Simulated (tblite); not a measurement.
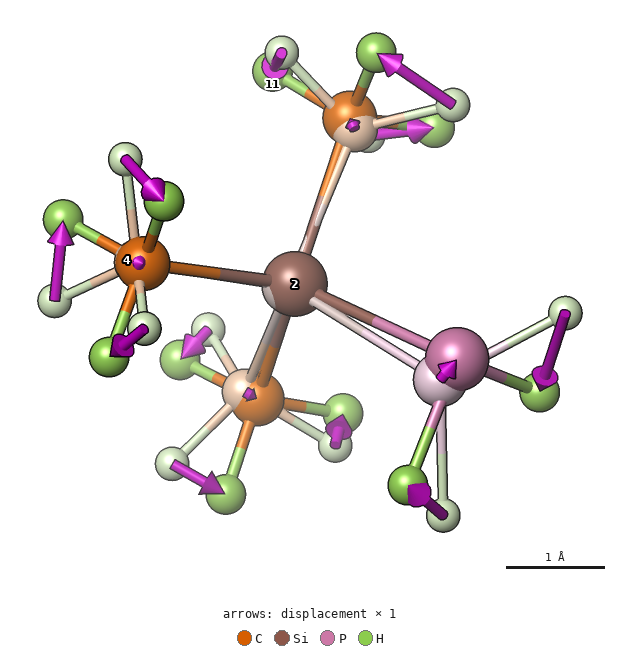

A relaxation of C3H11PSi. The starting structure is drawn faded, the final one solid; purple arrows show the displacements, at their true length. The two geometries are superimposed by the best rigid fit.

The picture is a ball-and-stick view, seen face on.

All numbers below come from tblite 0.8.0, GFN2-xTB geometry optimisation, gas phase. 

Question: Atoms of which element are displaced furthest, and by how much?

Answer: Hydrogen: up to 1.18 Å, against 0.29 Å for phosphorus.

Question: What happened in the run?

Answer: An H atom moves most after the best rigid fit: 1.18 Å. Largest moves by element: H 1.18 Å, P 0.29 Å, C 0.15 Å, Si 0.06 Å. Some distances before and after: P–Si 2.195 → 2.268 Å, H–P 1.455 → 1.384 Å, C–Si 1.845 → 1.910 Å, C–Si 1.876 → 1.916 Å. Among the angles between lasting bonds that change: H–P–H 113.9° → 92.1°, Si–P–H 111.2° → 94.7°, Si–P–H 106.1° → 94.7°. Groups turn about C–Si by about 50°, C–Si by about 50°, C–Si by about 25°. The energy falls by 100.6 kJ/mol in 133 geometry steps.
